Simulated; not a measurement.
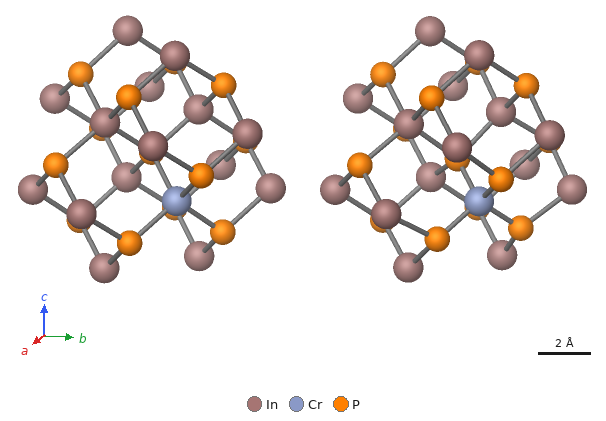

Two geometries of a defect cell of composition In$_{31}$CrP$_{32}$ (cell charge −1), drawn at one scale. One is the start of a relaxation, the other its converged end. The picture is a ball-and-stick view of the atoms within 5.0 Å of the atom that moves most (axes of the cell of the calculation (origin shifted)), seen slightly off an axis.

These are results of DFT, PBEsol, PAW, plane waves, not measurements. (plane-wave cutoff 420 eV; k-point mesh 1 × 1 × 1; mesh shifted by (0.25, 0.25, 0.25); no spin polarisation; atoms relaxed in a fixed cell; force threshold 0.03 eV/Å; at most 80 steps)

Which one is relaxed?

Answer. The right one is the relaxed one. The atoms of the start lie slightly off their symmetric places, so part of the fall in energy undoes that. The atom that moves furthest is a P atom (0.34 Å along [1 1 −1]). By element the largest moves are P 0.34 Å, In 0.13 Å, Cr 0.03 Å. The cell doesn't change. Among the contacts that change: Cr–P 2.585 → 2.242 Å, Cr–P 2.535 → 2.244 Å, Cr–P 2.536 → 2.274 Å, In–P 2.476 → 2.580 Å. Among the angles between lasting bonds that change: P–In–P 107.2° → 116.5°, P–In–P 108.5° → 116.4°, In–P–Cr 107.5° → 115.0°. Over 6 geometry steps the energy falls by 1.730 eV per cell of the calculation. Largest force component: 1.3 eV/Å at the start, 0.011 eV/Å at the end. Cost: 5.8 s on 1 × NVIDIA GB200 with 8 threads of Arm Neoverse-V2, peak memory 2 GiB.

Limits of the set-up: an element that often carries a moment was run without spin polarisation; the cell is charged, on a uniform background, and energies carry no finite-size correction.
